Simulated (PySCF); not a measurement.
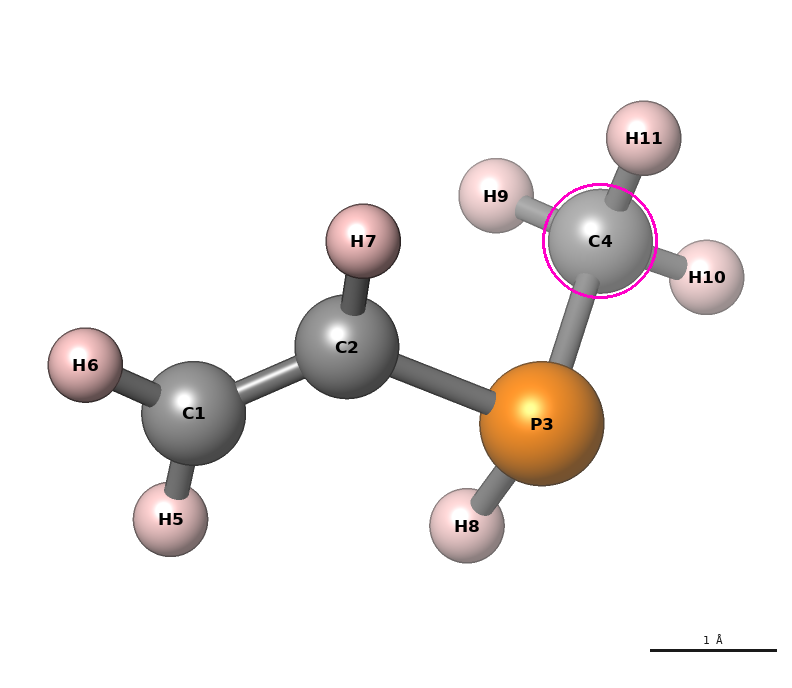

Orthographic view. Atoms fade into the background with distance from the viewer. The computed structure is the end point of a PBE0-D3(BJ)/def2-SVP optimisation. No frequency run is at hand to confirm it as a minimum.

Q: Which atoms are bonded to the circled atom?

A: The circled atom is C4; it is bonded to P3, H9, H10, H11.

Q: Of C1 and H5, which is nearer the viewer?

A: C1; the bond to H5 points away from the viewer, so it looks shorter than its 1.10 Å.

Q: Which two atoms are farthest apart in space?

A: H6 and H10, 5.74 Å.

Q: What is the shortest path along bonds from the circled atom to H5?

A: C4–P3–C2–C1–H5, 4 bonds; through space the two are 4.19 Å apart.

The PBE0-D3(BJ)/def2-SVP geometry optimisation behind this (11 atoms in its input) took 15 s on one thread of Intel Xeon Platinum 8375C, with a peak memory of 0.39 GiB. The host was shared with other jobs, which can slow a run.
